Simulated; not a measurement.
## armchair VS2 nanoribbon (N = 8, bare edges): bands by functional and under strain

Wanted: the relaxed geometry and the bands of the armchair VS2 nanoribbon (N = 8, bare edges).

Calculated with an electronic-structure code; DFT PBE, plane waves, PAW; relaxation of a wire's period, in the first sound run; inputs show where later runs differ.

### 1. Starting point

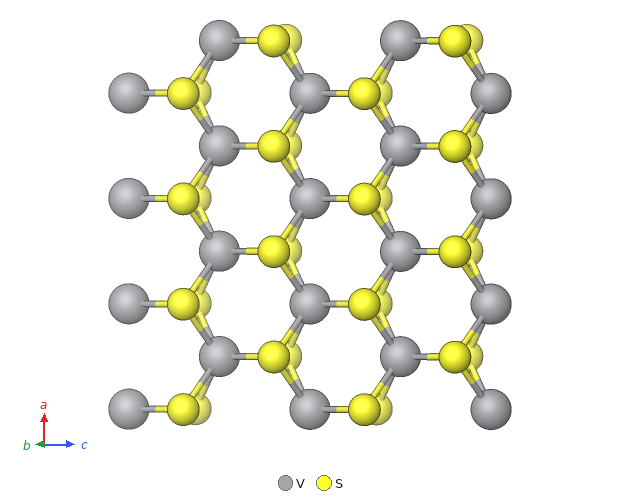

Start, viewed from the side, with the c axis across the page; vanadium grey, sulfur yellow. 1×1×2 cells are drawn. Some periodic images of atoms are drawn too.

The cell holds 24 atoms: 8 V and 16 S. Its edges and angles: a = 18.095 Å, b = 9.980 Å, c = 5.491 Å, α = 90.0°, β = 90.0°, γ = 90.0°. Vacuum lies along a and b. The structure's axis is c.

### 2. The relaxed wire

Band widths follow the bond lengths, so the wire is relaxed first. The atoms and the third cell vector are free; the box across stays fixed as vacuum. Moments are seeded so that a magnetic state can form if it lies lower. A Fermi-Dirac smearing is set since the result may be a metal. The pressure printed is a third of the stress's trace over the whole box, vacuum included; only the stress along the axis is relaxed.

Input file input.yaml:

```yaml
crystal:
  lattice:
    - [18.095, 0.0, 0.0]
    - [0.0, 9.98, 0.0]
    - [0.0, 0.0, 5.49060106]
  atoms:
    - { symbol: V, position: [0.193423598, 0.5, 0.0], spin: 0.3 }
    - { symbol: V, position: [0.368610113, 0.5, 0.0] }
    - { symbol: V, position: [0.543796629, 0.5, 0.0] }
    - { symbol: V, position: [0.718983145, 0.5, 0.0] }
    - { symbol: S, position: [0.193423598, 0.649298597, 0.333333333] }
    - { symbol: S, position: [0.193423598, 0.350701403, 0.333333333] }
    - { symbol: S, position: [0.368610113, 0.649298597, 0.333333333] }
    - { symbol: S, position: [0.368610113, 0.350701403, 0.333333333] }
    - { symbol: S, position: [0.543796629, 0.649298597, 0.333333333] }
    - { symbol: S, position: [0.543796629, 0.350701403, 0.333333333] }
    - { symbol: S, position: [0.718983145, 0.649298597, 0.333333333] }
    - { symbol: S, position: [0.718983145, 0.350701403, 0.333333333] }
    - { symbol: V, position: [0.281016855, 0.5, 0.5] }
    - { symbol: V, position: [0.456203371, 0.5, 0.5] }
    - { symbol: V, position: [0.631389887, 0.5, 0.5] }
    - { symbol: V, position: [0.806576402, 0.5, 0.5], spin: 0.3 }
    - { symbol: S, position: [0.281016855, 0.649298597, 0.833333333] }
    - { symbol: S, position: [0.281016855, 0.350701403, 0.833333333] }
    - { symbol: S, position: [0.456203371, 0.649298597, 0.833333333] }
    - { symbol: S, position: [0.456203371, 0.350701403, 0.833333333] }
    - { symbol: S, position: [0.631389887, 0.649298597, 0.833333333] }
    - { symbol: S, position: [0.631389887, 0.350701403, 0.833333333] }
    - { symbol: S, position: [0.806576402, 0.649298597, 0.833333333] }
    - { symbol: S, position: [0.806576402, 0.350701403, 0.833333333] }
magnetization:
  spin_polarized: true
kpoints:
  mp_grid: { grid: [1, 1, 15] }
scf:
  occupations: { method: fermi_dirac, width: 0.05 }
hamiltonian:
  xc: pbe
relax:
  cell: { fix: [a, b, alpha, beta, gamma] }
  max_steps: 60
```

On the command line:

```sh
$ dft run input.yaml --threads 4 --pin off --max-ram 16384MiB --backend cpu --events-out ev --progress --plain --runs-dir out
```

Numbers of over 12 decimals in the logs are rounded to 6 here.

What it wrote:

```text
Engine: dft, x86_64-unknown-linux-gnu
Pseudopotentials: kind: paw
Pseudopotential: V, paw, valence charge 13, recommended cutoff 420 eV (normal), V.paw
Pseudopotential: S, paw, valence charge 6, recommended cutoff 420 eV (normal), S.paw
Functional definition: PBE
  parameter kappa = 0.804
  parameter beta = 0.066725
  exchange = pbe_x(kappa = kappa, mu = beta*pi^2/3)
  correlation = pbe_c(beta = beta)
Crystal: 24 atoms, lattice volume = 991.537 Å³
Basis set: ecut = 420 eV, 19383 PW (Γ), exchange–correlation on 250×144×80 points (8 copies of the dense FFT grid, shifted against one another)
Bands: 125, of which v1, the nominal top of the filled ones, is band 100 counted from 1 (99 counted from 0)
Symmetry: 4 space group operations
Space group: Pmc21 (ITA 26), of the structure as read, at distance tolerance 1.0e-4 Å
Magnetic group: BNS 26.66 (UNI 164), of the structure as read, at distance tolerance 1.0e-4 Å
k-points: 8 of 15 (time reversal used)
Non-local potential: V, projectors of the file, l = 0: 3, l = 1: 2, l = 2: 3, l = 3: 1
Non-local potential: S, projectors of the file, l = 0: 2, l = 1: 2, l = 2: 2
PAW form: soft (Blöchl's): semilocal exchange-correlation on the pseudo side does not see the compensation charge
PAW one-centre angular grid: V, 590 points (default); XC on 64 Gauss nodes
PAW one-centre angular grid: S, 110 points (default); XC on 64 Gauss nodes
Initial density: superposition of atomic densities (neutral atoms: chi_scale 0, normalization atom)
Starting moments: Σ|m| = 0.6 μB on 2 of 24 sites
Initial wavefunctions: pseudopotential atomic-orbital guess
Functional: x = pbe(κ = 0.804, μ = 0.219515), c = pbe(β = 0.066725)
SCF iter   1: F=—  HF=-37755.063097 eV  |F-HF|=—  |Δ(HF+E_count)|=         —  Δρ=2.07e-2 (↑2.07e-2 ↓1.93e-2)  dr2=5.13e1  dr2_m=1.48e-2  M=0.298 μB ∫|m|=0.595 μB  β_m=0.30  ethr=3.10e-3  ⟨swp⟩=7.0  Hψ=8254  notcnv=0  defer=2
Mixer restart at iter 1: flushing history
preconditioner: auto → LDOS  [metal: Δε(μ)=0.000 eV  Ē_g=6.760 eV  σ=0.050 eV  W_gap=0.00  n_scr=148 (ndim 8)  ℏωp=13.8 eV  f_vac=0.485  D(μ)=29.26/eV (n_scr^D=190)]
spin=Collinear: LDOS preconditioning applied to the charge; magnetization (m = ρ↑ − ρ↓) channel mixes plain (no charge-response kernel on spin).
SCF iter   2: F=—  HF=-37748.935973 eV  |F-HF|=—  |Δ(HF+E_count)|=    6.13e0  Δρ=1.09e-2 (↑1.09e-2 ↓1.07e-2)  dr2=2.04e1  dr2_m=3.86e-3  M=0.361 μB ∫|m|=0.677 μB  β_m=0.43  ethr=3.10e-3  ⟨swp⟩=3.0  Hψ=3450  notcnv=0  defer=171
SCF iter   3: F=—  HF=-37746.821651 eV  |F-HF|=—  |Δ(HF+E_count)|=    2.11e0  Δρ=3.62e-3 (↑3.55e-3 ↓3.62e-3)  dr2=9.40e-1  dr2_m=6.46e-3  M=0.467 μB ∫|m|=0.885 μB  β_m=0.52  ethr=3.10e-3  ⟨swp⟩=2.9  Hψ=3095  notcnv=0  defer=171
SCF iter   4: F=—  HF=-37746.836927 eV  |F-HF|=—  |Δ(HF+E_count)|=   1.53e-2  Δρ=2.21e-3 (↑2.21e-3 ↓2.10e-3)  dr2=2.72e-1  dr2_m=9.27e-3  M=0.521 μB ∫|m|=1.133 μB  β_m=0.76  ethr=4.70e-4  ⟨swp⟩=3.4  Hψ=2852  notcnv=0  defer=107
SCF iter   5: F=—  HF=-37747.241081 eV  |F-HF|=—  |Δ(HF+E_count)|=         —  Δρ=1.08e-2 (↑1.08e-2 ↓9.51e-3)  dr2=2.31e-1  dr2_m=9.11e-1  M=1.746 μB ∫|m|=3.433 μB  β_m=1.00  ethr=1.36e-4  ⟨swp⟩=2.1  Hψ=2666  notcnv=0  defer=107  κ⁻¹=6.2e-4(r=3)
SCF iter   6: F=—  HF=-37747.143534 eV  |F-HF|=—  |Δ(HF+E_count)|=         —  Δρ=6.16e-3 (↑6.16e-3 ↓3.14e-3)  dr2=2.40e-1  dr2_m=1.87e-1  M=0.811 μB ∫|m|=5.445 μB  β_m=0.76  ethr=2.50e-5  ⟨swp⟩=3.0  Hψ=4146  notcnv=0  defer=107
SCF iter   7: F=—  HF=-37747.159977 eV  |F-HF|=—  |Δ(HF+E_count)|=   1.64e-2  Δρ=2.77e-3 (↑2.77e-3 ↓2.17e-3)  dr2=5.05e-2  dr2_m=5.04e-2  M=0.389 μB ∫|m|=6.196 μB  β_m=0.88  ethr=2.50e-5  ⟨swp⟩=2.5  Hψ=4288  notcnv=0  defer=109
SCF iter   8: F=—  HF=-37747.194148 eV  |F-HF|=—  |Δ(HF+E_count)|=   3.42e-2  Δρ=2.40e-3 (↑1.69e-3 ↓2.40e-3)  dr2=8.98e-2  dr2_m=3.01e-2  M=-0.204 μB ∫|m|=7.067 μB  β_m=0.94  ethr=2.50e-5  ⟨swp⟩=2.0  Hψ=3572  notcnv=0  defer=162
SCF iter   9: F=—  HF=-37747.277276 eV  |F-HF|=—  |Δ(HF+E_count)|=         —  Δρ=3.74e-3 (↑3.74e-3 ↓3.54e-3)  dr2=1.98e-2  dr2_m=1.17e-1  M=-1.263 μB ∫|m|=8.386 μB  β_m=0.94  ethr=2.50e-5  ⟨swp⟩=2.0  Hψ=3568  notcnv=0  defer=162
SCF iter  10: F=—  HF=-37747.292688 eV  |F-HF|=—  |Δ(HF+E_count)|=   1.54e-2  Δρ=2.60e-3 (↑2.47e-3 ↓2.60e-3)  dr2=2.13e-2  dr2_m=5.70e-2  M=-1.852 μB ∫|m|=8.933 μB  β_m=0.97  ethr=9.90e-6  ⟨swp⟩=2.0  Hψ=3726  notcnv=0  defer=162
SCF iter  11: F=—  HF=-37747.316650 eV  |F-HF|=—  |Δ(HF+E_count)|=   2.40e-2  Δρ=2.78e-3 (↑2.78e-3 ↓1.77e-3)  dr2=7.85e-2  dr2_m=3.42e-2  M=-2.352 μB ∫|m|=9.431 μB  β_m=0.88  ethr=9.90e-6  ⟨swp⟩=3.2  Hψ=4400  notcnv=0  defer=116
SCF iter  12: F=—  HF=-37747.310487 eV  |F-HF|=—  |Δ(HF+E_count)|=   6.16e-3  Δρ=7.84e-4 (↑7.29e-4 ↓7.84e-4)  dr2=1.16e-2  dr2_m=3.89e-3  M=-2.827 μB ∫|m|=9.887 μB  β_m=0.88  ethr=9.90e-6  ⟨swp⟩=2.6  Hψ=3924  notcnv=0  defer=116
SCF iter  13: F=—  HF=-37747.311208 eV  |F-HF|=—  |Δ(HF+E_count)|=   7.21e-4  Δρ=3.38e-4 (↑3.38e-4 ↓3.11e-4)  dr2=2.24e-3  dr2_m=6.11e-4  M=-2.988 μB ∫|m|=10.072 μB  β_m=0.90  ethr=5.81e-6  ⟨swp⟩=2.1  Hψ=3539  notcnv=0  defer=115
SCF iter  14: F=—  HF=-37747.311575 eV  |F-HF|=—  |Δ(HF+E_count)|=   3.67e-4  Δρ=2.09e-4 (↑2.09e-4 ↓1.59e-4)  dr2=4.91e-4  dr2_m=2.17e-4  M=-2.978 μB ∫|m|=10.045 μB  β_m=0.92  ethr=1.12e-6  ⟨swp⟩=2.0  Hψ=3343  notcnv=0  defer=114
SCF iter  15: F=—  HF=-37747.311703 eV  |F-HF|=—  |Δ(HF+E_count)|=   1.28e-4  Δρ=1.32e-4 (↑1.32e-4 ↓9.98e-5)  dr2=1.13e-4  dr2_m=9.32e-5  M=-3.000 μB ∫|m|=10.061 μB  β_m=0.94  ethr=2.45e-7  ⟨swp⟩=2.0  Hψ=3508  notcnv=0  defer=114
SCF iter  16: F=—  HF=-37747.311758 eV  |F-HF|=—  |Δ(HF+E_count)|=   5.52e-5  Δρ=6.49e-5 (↑6.49e-5 ↓3.91e-5)  dr2=3.15e-5  dr2_m=1.81e-5  M=-3.020 μB ∫|m|=10.081 μB  β_m=0.97  ethr=5.64e-8  ⟨swp⟩=2.4  Hψ=3642  notcnv=0  defer=112
SCF iter  17: F=—  HF=-37747.311813 eV  |F-HF|=—  |Δ(HF+E_count)|=   5.46e-5  Δρ=4.51e-5 (↑3.42e-5 ↓4.51e-5)  dr2=1.18e-5  dr2_m=1.20e-5  M=-3.039 μB ∫|m|=10.099 μB  β_m=0.92  ethr=1.57e-8  ⟨swp⟩=3.0  Hψ=3931  notcnv=0  defer=112
SCF iter  18: F=—  HF=-37747.311813 eV  |F-HF|=—  |Δ(HF+E_count)|=   9.24e-8  Δρ=1.29e-5 (↑1.29e-5 ↓7.63e-6)  dr2=2.30e-6  dr2_m=5.13e-7  M=-3.033 μB ∫|m|=10.092 μB  β_m=0.94  ethr=5.90e-9  ⟨swp⟩=2.0  Hψ=3602  notcnv=0  defer=112
SCF iter  19: F=—  HF=-37747.311813 eV  |F-HF|=—  |Δ(HF+E_count)|=   6.04e-7  Δρ=6.26e-6 (↑6.26e-6 ↓4.93e-6)  dr2=6.91e-7  dr2_m=1.36e-7  M=-3.034 μB ∫|m|=10.092 μB  β_m=0.95  ethr=1.15e-9  ⟨swp⟩=2.3  Hψ=3598  notcnv=0  defer=112
[...]
SCF iter   5: F=—  HF=-37748.262787 eV  |F-HF|=—  |Δ(HF+E_count)|=  8.59e-10  Δρ=3.36e-7 (↑2.65e-7 ↓3.36e-7)  dr2=5.23e-10  dr2_m=7.22e-10  M=-2.824 μB ∫|m|=4.771 μB  β_m=0.83  ethr=2.88e-12  ⟨swp⟩=2.0  Hψ=2734  notcnv=0
SCF iter   6: F=—  HF=-37748.262787 eV  |F-HF|=—  |Δ(HF+E_count)|=  6.18e-10  Δρ=3.14e-7 (↑3.14e-7 ↓1.71e-7)  dr2=5.51e-10  dr2_m=4.96e-10  M=-2.824 μB ∫|m|=4.771 μB  β_m=0.91  ethr=1.00e-12  ⟨swp⟩=2.0  Hψ=2697  notcnv=0
SCF iter   7: F=—  HF=-37748.262787 eV  |F-HF|=—  |Δ(HF+E_count)|=  5.97e-10  Δρ=1.73e-7 (↑1.25e-7 ↓1.73e-7)  dr2=7.14e-10  dr2_m=1.24e-10  M=-2.824 μB ∫|m|=4.771 μB  β_m=0.83  ethr=1.00e-12  ⟨swp⟩=2.0  Hψ=3242  notcnv=0
SCF iter   8: F=—  HF=-37748.262787 eV  |F-HF|=—  |Δ(HF+E_count)|=  5.82e-11  Δρ=8.06e-8 (↑7.42e-8 ↓8.06e-8)  dr2=1.44e-10  dr2_m=3.01e-11  M=-2.824 μB ∫|m|=4.771 μB  β_m=0.84  ethr=1.00e-12  ⟨swp⟩=2.0  Hψ=2829  notcnv=0
SCF iter   9: F=—  HF=-37748.262787 eV  |F-HF|=—  |Δ(HF+E_count)|=  4.37e-11  Δρ=7.49e-8 (↑7.49e-8 ↓4.86e-8)  dr2=2.96e-10  dr2_m=6.00e-12  M=-2.824 μB ∫|m|=4.771 μB  β_m=0.92  ethr=1.00e-12  ⟨swp⟩=1.0  Hψ=2000  notcnv=0
SCF iter  10: F=-37748.262787 eV  HF=-37748.262787 eV  |F-HF|=5.82e-11  |Δ(HF+E_count)|=    0.00e0  Δρ=2.78e-8 (↑2.62e-8 ↓2.78e-8)  dr2=3.30e-11  dr2_m=9.44e-13  M=-2.824 μB ∫|m|=4.771 μB  ethr=1.00e-12  ⟨swp⟩=3.0  Hψ=5465  notcnv=0
SCF 9 converged in 10 iterations: F = -37748.262787 eV  dr2 = 3.30e-11
relax step   9: F+E_penalty+E_count = -37748.26278678 eV  Δ(F+E_penalty+E_count) = +3.935e-4 eV  max|allowed force component| = 6.115e-3 eV/Å  Δτ_max = 0.0000 Å  P = +0.033 GPa  Ω = 985.706 Å³  fix = [a, b, alpha, beta, gamma]  reactions: a +0.008, b +0.081 GPa  stress off target by 1.03e-2 GPa on what of the cell is left free  SCF on the basis re-selected at this cell (its energy is not comparable with the rows above)  (10 SCF iters)
basis re-selected at this cell: Δ(F+E_penalty+E_count) = +3.935e-4 eV, ΔP = +0.001 GPa vs the last step (what re-selecting the basis moved, of the pressure what is left beyond the Pulay correction that the steps carried, after the strain that the cell walked since its last selection, with what the two solves' SCF thresholds leave and, on support functions, any second-order correction that the steps lacked; it is no m [...]
an SCF from antiferromagnetic starting moments (0.30, 0.33, -0.36, 0.00, 0.00, 0.00, 0.00, 0.00, 0.00, 0.00, 0.00, 0.00, 0.00, -0.36, -0.33, 0.30, 0.00, 0.00, 0.00, 0.00, 0.00, 0.00, 0.00, 0.00 Bohr magnetons, atom by atom) was not made, so that it is not known whether that order lies lower: the deck asks for what bars it, or types moments that do (magnetization.spin_polarized, in the input reference, names some of t [...]
SCF converged after 10 iterations
Magnetization: -2.8237 μB (98.5882 up, 101.4118 down)
Absolute magnetization: 4.7768 μB (∫|ρ↑−ρ↓|, with the PAW one-centre terms)
Spin contamination: 0.3645 ħ² per cell (⟨S²⟩ above its minimum at these occupations)
Per-site moments (μB) at R_I (Å): [(0.214647, 0.915887), (-0.282779, 0.960479), (-0.312813, 0.967688), (0.099519, 0.957668), (-0.312046, 0.938600), (-0.312046, 0.938600), (-0.00318852, 0.957668), (-0.00318852, 0.957668), (0.011199, 0.967688), (0.011199, 0.967688), (-0.015781, 0.915887), (-0.015781, 0.915887), (0.099519, 0.957668), (-0.312813, 0.967688), (-0.282779, 0.960479), (0.214647, 0.915887), (-0.015781, 0.915887), (-0.015781, 0.915887), (0.011199, 0.967688), (0.011199, 0.967688), (-0.00318852, 0.957668), (-0.00318852, 0.957668), (-0.312046, 0.938600), (-0.312046, 0.938600)]
Free energy (F): -37748.262787 eV
Harris-Foulkes:  -37748.262787 eV  (|F-HF|=5.82e-11)
Internal energy: -37748.195316 eV  (E = F + TS)
E sigma→0 (E₀):  -37748.229051 eV
Entropy (-TS):   -0.067471 eV (-2.811 meV/atom)
Fermi energy:    0.617426 eV
--- Per-component energies (eV) ---
  E_band       = -3424.347506
  E_kinetic    = 4394.372281
  E_local      = -59350.183845  (includes V_loc(G=0)·N_el)
  E_nonlocal   = 83.451079
  E_hartree    = 27908.649738
  E_xc         = -2594.006118
  E_vxc        = -2716.943661  (∫ρ·V_xc dr)
  E_paw        = -18500.987642  (= ΣΔE_a)
  E_vpaw       = -1652.344865  (= ΣTr[D̂ρ^β])
  E_aug_tail   = 0.002135  (compensation charges beyond the density's cutoff)
  E_ewald      = 10310.507057
  E_smearing   = -0.067471  (= −TS)
  E_closure    = -0.000000  (closes the sum)
  Σ components = -37748.262787   (vs F -37748.262787, Δ=0.00e0)
--- Forces (eV/Å), atoms counted from 1 ---
  atom   1  V     -0.00557549     0.00000000    -0.00340689
  atom   2  V      0.00611548    -0.00000000     0.00199557
  atom   3  V      0.00127708    -0.00000000    -0.00108149
  atom   4  V     -0.00130173     0.00000000     0.00055364
  atom   5  S     -0.00274383     0.00397565    -0.00049688
  atom   6  S     -0.00274383    -0.00397565    -0.00049688
  atom   7  S      0.00302154     0.00214692    -0.00297593
  atom   8  S      0.00302154    -0.00214692    -0.00297593
  atom   9  S      0.00181064     0.00135728     0.00114830
  atom  10  S      0.00181064    -0.00135728     0.00114830
  atom  11  S      0.00048786     0.00248314     0.00329398
  atom  12  S      0.00048786    -0.00248314     0.00329398
  atom  13  V      0.00130173    -0.00000000     0.00055364
  atom  14  V     -0.00127708    -0.00000000    -0.00108149
  atom  15  V     -0.00611548     0.00000000     0.00199557
  atom  16  V      0.00557549    -0.00000000    -0.00340689
  atom  17  S     -0.00048786     0.00248314     0.00329398
  atom  18  S     -0.00048786    -0.00248314     0.00329398
  atom  19  S     -0.00181064     0.00135728     0.00114830
  atom  20  S     -0.00181064    -0.00135728     0.00114830
  atom  21  S     -0.00302154     0.00214692    -0.00297593
  atom  22  S     -0.00302154    -0.00214692    -0.00297593
  atom  23  S      0.00274383     0.00397565    -0.00049688
  atom  24  S      0.00274383    -0.00397565    -0.00049688
  max |Σ_I F_I| component: 4.57e-7 eV/Å
--- Stress (GPa, compression-positive) ---
        0.008234      -0.000000       0.000000
       -0.000000       0.081086       0.000000
        0.000000       0.000000       0.010280
  P = ⅓ Tr σ = 0.0332 GPa (0.332 kbar)
--- Relaxed structure (8 steps of the walk, 8 accepted, 1 SCFs on fresh bases) ---
  F+E_penalty+E_count = -37748.26278678 eV   max|allowed force component| = 6.115e-3 eV/Å   (the final SCF, on the basis selected at the relaxed cell)
  cell:  # Å, volume = 985.7060 Å³
    - [18.095, 0, 0]
    - [0, 9.98, 0]
    - [0, 0, 5.458311]
  atoms:
    - { symbol: V, position: [0.218831, 0.500000, 0.00635027] }
    - { symbol: V, position: [0.365956, 0.500000, 0.00975428] }
    - { symbol: V, position: [0.544287, 0.500000, 0.010864] }
    - { symbol: V, position: [0.718109, 0.500000, -0.012700] }
    - { symbol: S, position: [0.187488, 0.635596, 0.324966] }
    - { symbol: S, position: [0.187488, 0.364404, 0.324966] }
    - { symbol: S, position: [0.368960, 0.649718, 0.336771] }
    - { symbol: S, position: [0.368960, 0.350282, 0.336771] }
    - { symbol: S, position: [0.543727, 0.647703, 0.345200] }
    - { symbol: S, position: [0.543727, 0.352297, 0.345200] }
    - { symbol: S, position: [0.717955, 0.660904, 0.319263] }
    - { symbol: S, position: [0.717955, 0.339096, 0.319263] }
    - { symbol: V, position: [0.281891, 0.500000, 0.487300] }
    - { symbol: V, position: [0.455713, 0.500000, 0.510864] }
    - { symbol: V, position: [0.634044, 0.500000, 0.509754] }
    - { symbol: V, position: [0.781169, 0.500000, 0.506350] }
    - { symbol: S, position: [0.282045, 0.660904, 0.819263] }
    - { symbol: S, position: [0.282045, 0.339096, 0.819263] }
    - { symbol: S, position: [0.456273, 0.647703, 0.845200] }
    - { symbol: S, position: [0.456273, 0.352297, 0.845200] }
    - { symbol: S, position: [0.631040, 0.649718, 0.836771] }
    - { symbol: S, position: [0.631040, 0.350282, 0.836771] }
    - { symbol: S, position: [0.812512, 0.635596, 0.824966] }
    - { symbol: S, position: [0.812512, 0.364404, 0.824966] }
```

Wall time 7.9 min (4 threads of Intel Xeon Platinum 8559C (Emerald Rapids), shared host); peak memory 3.3 GiB.

(Part 1 of 4 ends here.)

[Logs are printed without paths, hosts, clocks, repeated set-up lines and the standing remarks that a program may print on its own settings, such as how far it seeks lower states.]

[Hosts, paths, dates, database ids (printed as entryN), source tags and the programs' standing remarks are cut or masked in the printed files.]
